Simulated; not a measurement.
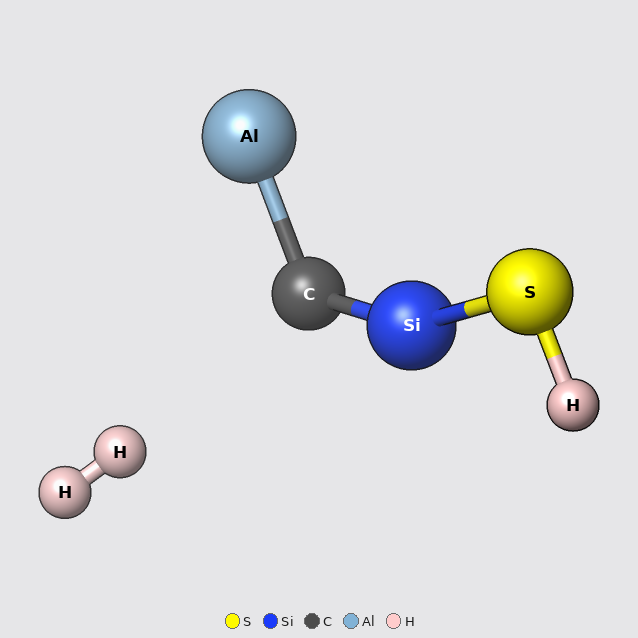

Computed geometry: PBE-D4/def2-SVP optimisation. No frequency run is at hand to confirm it as a minimum. Method: RKS PBE-D4/def2-SVP.

Question: What is the dipole moment?

Answer: 2.76 D.

Question: What is the dispersion correction?

Answer: −21.0 kJ/mol.

Run time: the run behind this (7 atoms in its input) took 73 s of wall time on 2 threads of Arm Neoverse V1. The host was shared with other jobs. The program was a development build.
